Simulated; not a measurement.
Ligand exchange: BH(CH3)Cl + CHBr2F → BH(CH3)F + CHBr2Cl

Species: BH(CH3)Cl, singlet; CHBr2F (dibromofluoromethane) `FC(Br)Br`, singlet; BH(CH3)F, singlet; CHBr2Cl (chlorodibromomethane) `ClC(Br)Br`, singlet. The partners trade Cl for F: B–Cl and C–F bonds give way to B–F and C–Cl.

Shapes, held fixed at every level: PBE0-D4/def2-TZVP. Programs: an electronic-structure code. The zero-point and thermal change to 298 K, harmonic and unscaled (PBE0-D4/def2-TZVP), is -0.2 kJ/mol.

| level | kind | ΔH(298 K) (kJ/mol) | less CCSD(T)/def2-TZVPP | core time (sum over the molecules) |
| --- | --- | --- | --- | --- |
| PBE-D4/def2-TZVPP | GGA | -42.5 | +8.7 | 22 s |
| PBE0-D4/def2-TZVPP | global hybrid | -43.8 | +7.4 | 25 s |
| wB97M-V/def2-TZVPP | range-separated hybrid | -47.3 | +3.9 | 94 s |
| B2PLYP/def2-TZVPP | double hybrid | -50.5 | +0.7 | 40 s |
| MP2/def2-TZVPP | perturbation theory | -58.6 | -7.4 | – |
| CCSD/def2-TZVPP | coupled cluster or CI | -50.9 | +0.3 | – |
| CCSD(T)/def2-TZVPP | coupled cluster or CI | -51.2 | 0.0 | 6.4 min |

The highest level, CCSD(T)/def2-TZVPP, gives ΔH(298 K) = -51.2 kJ/mol; the levels span -58.6 to -42.5. The column of differences is taken from that level and isn't an error. No measured value is set beside it here. Relativity is left out for Br. Outer-core shells of Br are correlated, in sets that cover them unevenly. Core time is wall time times threads, on shared x86 and Arm servers, and rough.

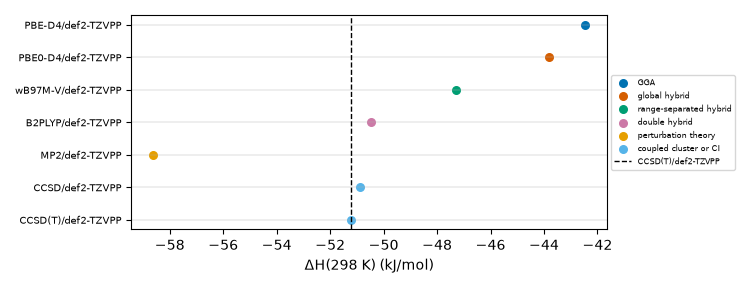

The values of the table, level by level.

Time and hardware: 24 timed runs behind this (inputs of 5 to 7 atoms) needed 1.5 to 59 s of wall time each (median 4.8 s), on 2 to 4 threads of AMD EPYC 7R13 or Arm Neoverse V1 (where recorded). Of these: PBE-D4/def2-TZVPP single point (4 runs), 1.5 to 2.7 s each; PBE0-D4/def2-TZVP vibrational analysis (4 runs), 47 to 59 s each. Each time covers all that its run computed. Some hosts were shared, and the program was a development build.
